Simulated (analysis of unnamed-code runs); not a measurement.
# Charge states of Cd_Ga in GaN

Cd on a Ga site (Cd_Ga) in GaN (F4̄3m), in a supercell of 54 atoms, by PBEsol in Quantum ESPRESSO. Formation energies are given with chemical potentials of the pure elements. For Ga that is the Ga-rich limit. Other conditions shift all charge states alike, by an amount that depends on the compounds of Cd too. The solid line is the lowest formation energy, dotted lines continue each charge state, and the slope is the charge.

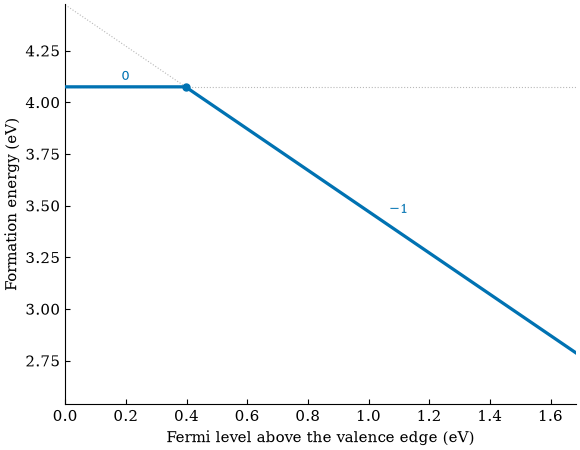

From the valence edge to the conduction edge the lowest charge state goes 0 → −1. The transition level is ε(0/−1) = 0.40 eV above the valence edge.

```
charge state  formation energy at the valence edge (eV)  at the conduction edge (eV)
           0                                       4.07                         4.07
          −1                                       4.47                         2.79
```

Charge states from 0 to −1 were run. The corrections for finite cell size reach 0.17 eV. The gap of 1.68 eV is that of PBEsol, which is as a rule too small; with a hybrid functional levels can move by several tenths of an eV too. The chemical potential of Cd is that of the pure element; where a compound with the host's elements holds it more firmly, the true limit is lower, which raises all these energies alike and leaves the levels alone.

Values given without a source come from calculations.

Wall times in the study that this comes from, which may hold more runs than are used here (Quantum ESPRESSO's pw.x and pp.x, CdGa26N27, 54 atoms, cutoff 367.4 eV), all on 2 MPI ranks of Intel Xeon 6975P-C (Granite Rapids), shared host:

| run | level | charge | k-mesh | wall time |
| --- | --- | --- | --- | --- |
| relaxation of atoms and post-processing | PBEsol | -1 | – | 13 min |
| SCF and post-processing | PBEsol | -1 | 2×2×2 | 4.3 min |
| relaxation of atoms and post-processing | PBEsol, spin-polarised | 0 | – | 35 min |
| SCF and post-processing | PBEsol, spin-polarised | 0 | 2×2×2 | 10 min |
